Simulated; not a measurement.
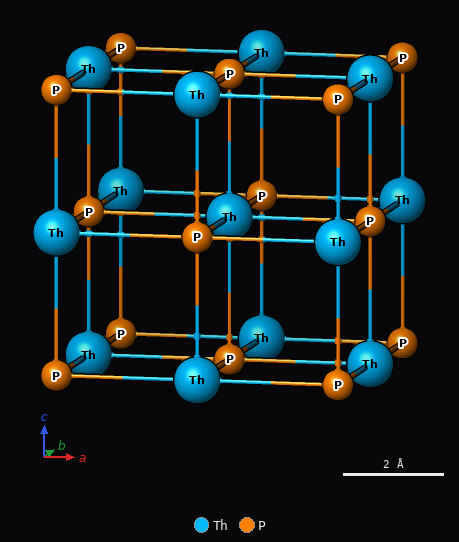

Fig. 1: The structure as given in the input (ball-and-stick view of the cell 4 times as large as that of the calculation, set on its symmetry axes, seen slightly off an axis). Near neighbours in the crystal (not all of them lie inside the picture): Th has 6 P at 2.91 Å; P has 6 Th at 2.91 Å.

# Single-point calculation, with input and output: ThP

- system: ThP (Fm-3m, 2 atoms in the cell)
- method: DFT PBEsol, scalar-relativistic, plane waves, PAW, no spin polarisation

It belongs to a series of runs on one base structure; here: volume 24.532 Å³/atom.

**Log**
```
Engine: dft, x86_64-unknown-linux-gnu
Pseudopotentials: kind: paw
Pseudopotential: Th, paw, valence charge 12, recommended cutoff 420 eV (normal), Th.paw
Pseudopotential: P, paw, valence charge 5, recommended cutoff 420 eV (normal), P.paw
Functional definition: PBEsol
  exchange = pbesol_x
  correlation = pbesol_c
Crystal: 2 atoms, lattice volume = 49.063 Å³
Basis set: ecut = 420 eV, 941 PW (Γ), exchange–correlation on 60×60×60 points (8 copies of the dense FFT grid, shifted against one another)
Bands: 13, of which v1, the nominal top of the filled ones, is band 9 counted from 1 (8 counted from 0)
Symmetry: 48 space group operations
Space group: Fm-3m (ITA 225), of the structure as read, at distance tolerance 3.7e-5 Å
k-points: 47 of 1000
Non-local potential: Th, projectors of the file, l = 0: 3, l = 1: 2, l = 2: 2, l = 3: 3
Non-local potential: P, projectors of the file, l = 0: 2, l = 1: 2, l = 2: 2
PAW form: soft (Blöchl's): semilocal exchange-correlation on the pseudo side does not see the compensation charge
PAW frozen core: Th, regenerated for the run's functional, and the local potential with it (the file was generated under x = pbe(κ = 0.804, μ = 0.2195149727645171), c = pbe(β = 0.06672455060314922))
PAW frozen core: P, regenerated for the run's functional, and the local potential with it (the file was generated under x = pbe(κ = 0.804, μ = 0.2195149727645171), c = pbe(β = 0.06672455060314922))
PAW one-centre angular grid: Th, 590 points (default); XC on 64 Gauss nodes
PAW one-centre angular grid: P, 110 points (default); XC on 64 Gauss nodes
Initial density: superposition of atomic densities (neutral atoms: chi_scale 0, normalization atom), corrected by the library's trained network
Initial wavefunctions: pseudopotential atomic-orbital guess
Functional: x = pbesol(κ = 0.804, μ = 0.12345679012345678), c = pbesol(β = 0.046)
SCF iter   1: F=—  HF=-13799.296187 eV  |F-HF|=—  |Δ(HF+E_count)|=         —  Δρ=2.89e-3  dr2=5.95e-3  ethr=1.77e-3  ⟨swp⟩=5.9  Hψ=3312  notcnv=0
preconditioner: auto → Kerker (q_TF=auto, 2.287 Å⁻¹)  [metal: Δε(μ)=0.014 eV  Ē_g=11.237 eV  σ=0.050 eV  W_gap=0.15  n_scr=14 (ndim 8)  ℏωp=20.5 eV  f_vac=0.000  D(μ)=1.79/eV (n_scr^D=14)]
SCF iter   2: F=—  HF=-13799.294227 eV  |F-HF|=—  |Δ(HF+E_count)|=   1.96e-3  Δρ=1.35e-3  dr2=1.07e-3  ethr=3.50e-5  ⟨swp⟩=2.7  Hψ=1447  notcnv=0  defer=2
SCF iter   3: F=—  HF=-13799.294037 eV  |F-HF|=—  |Δ(HF+E_count)|=   1.90e-4  Δρ=2.96e-4  dr2=3.91e-5  ethr=6.31e-6  ⟨swp⟩=2.0  Hψ=809  notcnv=0  defer=3
SCF iter   4: F=—  HF=-13799.294031 eV  |F-HF|=—  |Δ(HF+E_count)|=   6.06e-6  Δρ=5.49e-5  dr2=1.68e-6  ethr=2.30e-7  ⟨swp⟩=2.6  Hψ=935  notcnv=0  defer=3
SCF iter   5: F=—  HF=-13799.294031 eV  |F-HF|=—  |Δ(HF+E_count)|=   3.97e-8  Δρ=1.61e-5  dr2=1.36e-7  ethr=9.86e-9  ⟨swp⟩=2.2  Hψ=816  notcnv=0  defer=3
SCF iter   6: F=-13799.294031 eV  HF=-13799.294031 eV  |F-HF|=6.97e-10  |Δ(HF+E_count)|=   1.39e-8  Δρ=2.46e-6  dr2=2.42e-9  ethr=5.88e-10  ⟨swp⟩=6.9  Hψ=2924  notcnv=0
SCF 1 converged in 6 iterations: F = -13799.294031 eV  dr2 = 2.42e-9
  greatest PAW one-centre occupation: 0.979 electrons in one spin orbital (limit 2), on the Th atom at site 0 (counted from 0), in its partial waves of l = 0
```

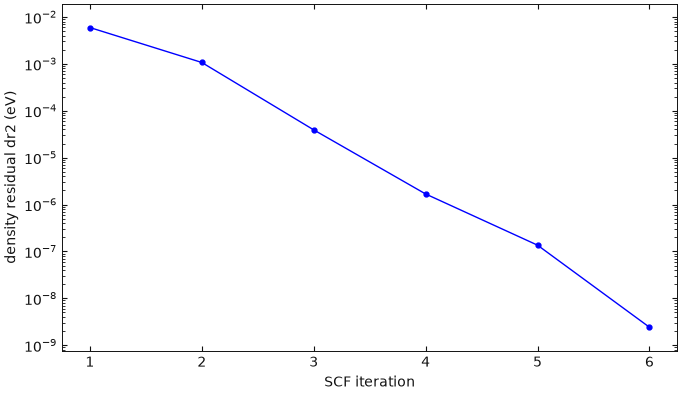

Fig. 2: Convergence of the self-consistent field: density residual dr2 against the SCF iteration. The residual falls at every step.

```
SCF converged after 6 iterations
Free energy (F): -13799.294031 eV
Harris-Foulkes:  -13799.294031 eV  (|F-HF|=6.97e-10)
Internal energy: -13799.291773 eV  (E = F + TS)
E sigma→0 (E₀):  -13799.292902 eV
Entropy (-TS):   -0.002258 eV (-1.129 meV/atom)
Fermi energy:    13.200341 eV
--- Per-component energies (eV) ---
  E_band       = 1.465916
  E_kinetic    = 297.198758
  E_local      = -390.187790  (includes V_loc(G=0)·N_el)
  E_nonlocal   = 193.959409
  E_hartree    = 98.010404
  E_xc         = -448.566308
  E_vxc        = -240.491405  (∫ρ·V_xc dr)
  E_paw        = -12427.893524  (= ΣΔE_a)
  E_vpaw       = -55.034102  (= ΣTr[D̂ρ^β])
  E_aug_tail   = 0.000002  (compensation charges beyond the density's cutoff)
  E_ewald      = -1121.996151
  E_core_change = 0.183425  (= ΣΔE_core)
  E_smearing   = -0.002258  (= −TS)
  E_closure    = -0.000000  (closes the sum)
  Σ components = -13799.294031   (vs F -13799.294031, Δ=0.00e0)
--- Forces (eV/Å), atoms counted from 1 ---
  atom   1  Th     0.00000000    -0.00000000    -0.00000000
  atom   2  P     -0.00000000     0.00000000     0.00000000
  max |Σ_I F_I| component: 4.13e-30 eV/Å
--- Stress (GPa, compression-positive) ---
       -0.632829       0.000000      -0.000000
        0.000000      -0.632829      -0.000000
        0.000000       0.000000      -0.632829
  P = ⅓ Tr σ = -0.6328 GPa (-6.328 kbar)
--- Band table (eV; the first three rows and the last of 47) ---
  k-point 0: bands = ["-26.3440", "-4.0046", "-4.0046", "-4.0046", "2.0977", "11.5212", "11.5212", "11.5212", "13.3017", "13.3017", "13.3017", "14.4217", "14.4545"]
  k-point 1: bands = ["-26.3398", "-4.1315", "-4.0128", "-4.0128", "2.3149", "11.0285", "11.2322", "11.2322", "13.2082", "13.4479", "13.4479", "14.7152", "14.7152"]
  k-point 2: bands = ["-26.3288", "-4.4344", "-4.0341", "-4.0341", "2.8732", "10.0351", "10.6721", "10.6721", "13.1914", "13.8181", "13.8181", "15.1415", "15.1415"]
  k-point 46: bands = ["-26.2855", "-4.6564", "-4.5059", "-4.4104", "3.2522", "9.7555", "10.8786", "11.0569", "13.1944", "14.2672", "15.2979", "15.3815", "15.4515"]
```

This output came from the following input.

**The input**
```yaml
crystal:
  lattice:
    - [0.0, 2.9056378009, 2.9056378009]
    - [2.9056378009, 0.0, 2.9056378009]
    - [2.9056378009, 2.9056378009, 0.0]
  atoms:
    - { symbol: Th, position: [0.5, 0.5, 0.5] }
    - { symbol: P, position: [0.0, 0.0, 0.0] }
basis:
  ecutwfc: 420
  ecutrho_ratio: 4
kpoints:
  mp_grid: { grid: [10, 10, 10] }
hamiltonian:
  xc: pbesol
scf:
  occupations: { method: gaussian, width: 0.05 }
output:
  forces: true
  stress: true
  eigenvalues: true
```

Command:
```bash
dft run input.yaml --threads 8 --pin off --max-ram 15360MiB --backend cpu --events-out ev --progress --plain --runs-dir out
```

**Key numbers**

| quantity | value |
| --- | --- |
| outcome | converged |
| space group (tolerance 0.01 Å) | Fm-3m (225) |
| electrons treated | 17 |
| free energy | −13799.2940 eV |
| Fermi energy | 13.200 eV |
| gap on the k-point mesh | none (metallic) |
| pressure | −0.63 GPa |
| largest force (length of the vector) | under 0.001 eV/Å |
| hardware | 8 threads of Intel Xeon (Sapphire Rapids), 32 GiB of memory available, shared host |
| peak memory | 0.46 GiB |

**Remarks**

Spin–orbit coupling is left out, which matters for Th.

The PBEsol single point behind this (2 atoms in its input) took 0.44 s of wall time on 8 threads of Intel Xeon Platinum 8488C (Sapphire Rapids). The machine was shared, so the time is rough. The program was a development build.
